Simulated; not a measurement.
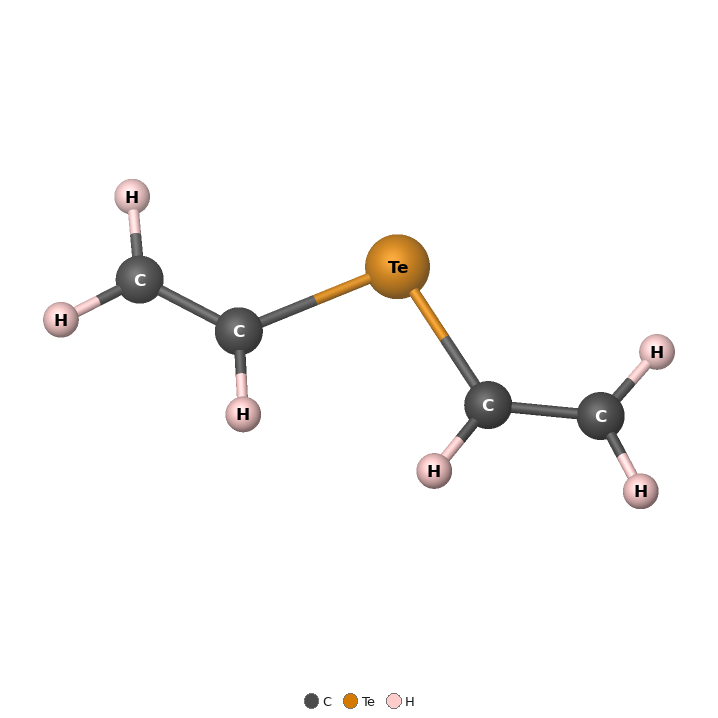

The computed geometry is a stationary point of PBE0-D4/def2-TZVP, a saddle point of order 1. Program: an electronic-structure code.

At this fixed geometry, give dipole (D), HOMO energy (eV), HOMO–LUMO gap (eV) at these levels: B3LYP-D4/def2-TZVPP; PBE-D4/def2-TZVPP; r2SCAN-D4/def2-TZVPP; ωB97M-V/def2-TZVPP.

```csv
level,dipole (D),HOMO energy (eV),HOMO–LUMO gap (eV)
B3LYP-D4/def2-TZVPP,0.59,−5.53,4.67
PBE-D4/def2-TZVPP,0.55,−4.83,3.37
r2SCAN-D4/def2-TZVPP,0.64,−5.00,3.76
ωB97M-V/def2-TZVPP,0.70,−7.69,8.86
```

Time and hardware: 4 timed runs behind this (inputs of 11 atoms) needed 2.9 to 14 s of wall time each, on 4 threads of Arm Neoverse V1. The hosts were shared with other jobs. The program was a development build.
